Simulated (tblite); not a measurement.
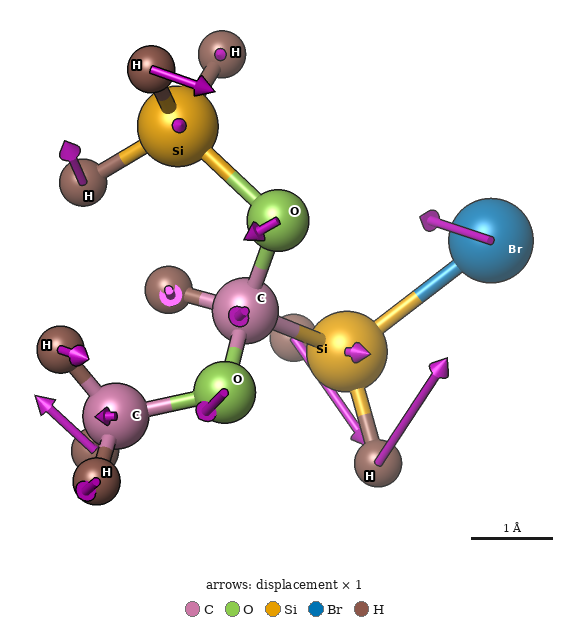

This is a relaxation of C2H9BrO2Si2. The starting structure is drawn; purple arrows show the displacements, at their true length. The two geometries are superimposed by the best rigid fit.

A ball-and-stick model, seen at a tilt.

All numbers below come from GFN2-xTB geometry optimisation, gas phase (tblite). 

**What did the optimiser do to the structure, and how much energy did it gain?**

After 153 geometry steps the energy has fallen by 120.6 kJ/mol. An H atom moves most after the best rigid fit: 1.93 Å. By element the largest moves are H 1.93 Å, Br 1.46 Å, O 0.86 Å, C 0.47 Å, Si 0.37 Å. Among the contacts that change: O–Si 1.729 → 1.629 Å, Br–Si 2.255 → 2.205 Å, C–O 1.380 → 1.413 Å, C–Si 1.870 → 1.901 Å. Bond angles that change, for instance: C–O–Si 104.3° → 129.1°, O–Si–H 110.1° → 98.7°, O–C–Si 112.1° → 103.9°. Among other motions, groups turn about C–Si by about 75°, C–O by about 55°, O–Si by about 30°.

The GFN2-xTB geometry optimisation behind this (16 atoms in its input) needed 2.4 s (wall time) on one thread of Arm Neoverse N1, with a peak memory of 0.18 GiB. The host was shared with other jobs, which can slow a run.
